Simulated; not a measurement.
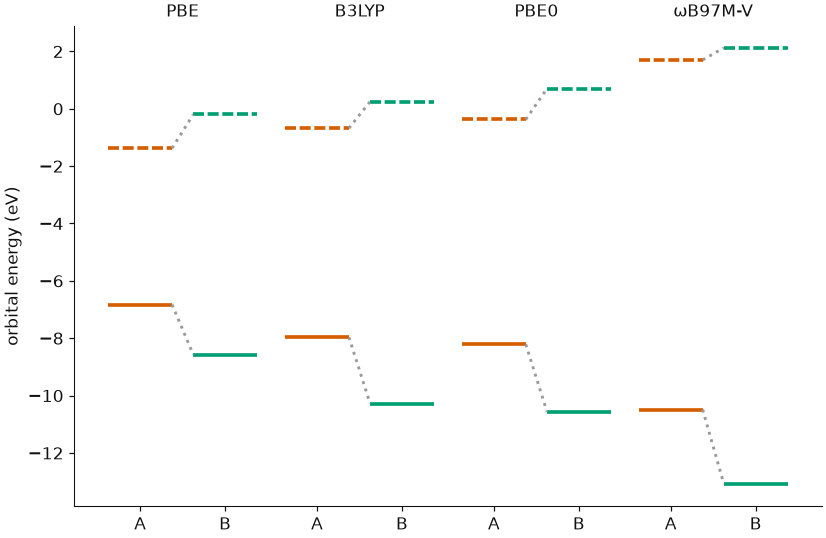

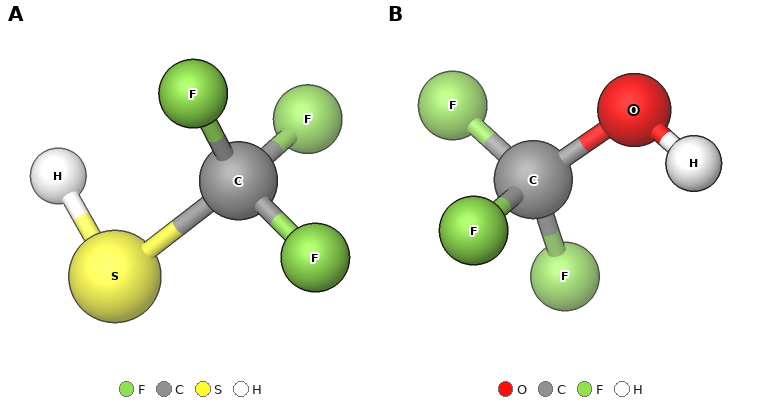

One change: A, CHF₃S (SMILES FC(F)(F)S), becomes B, CHF₃O (SMILES OC(F)(F)F). SH on C is replaced by OH. HOMO (solid) and LUMO (dashed) computed in def2-TZVPP at PBE0-D4/def2-TZVP geometries, both minima by their frequencies, gas phase. Empty levels above zero depend strongly on the basis.

**What does the change do to HOMO and LUMO?**

PBE: the HOMO falls by 1.74 eV, the LUMO rises by 1.18 eV, and the separation goes from 5.45 to 8.37 eV. B3LYP: the HOMO falls by 2.32 eV, the LUMO rises by 0.93 eV, and the separation goes from 7.29 to 10.54 eV. PBE0: the HOMO falls by 2.35 eV, the LUMO rises by 1.08 eV, and the separation goes from 7.84 to 11.27 eV. ωB97M-V: the HOMO falls by 2.60 eV, the LUMO rises by 0.42 eV, and the separation goes from 12.20 to 15.21 eV.

**Do the functionals agree on the effect?**

They agree on the direction for both levels; the HOMO shift lies between −2.60 and −1.74 eV and the LUMO shift between 0.42 and 1.18 eV, while the separations themselves differ by up to 6.8 eV between functionals.
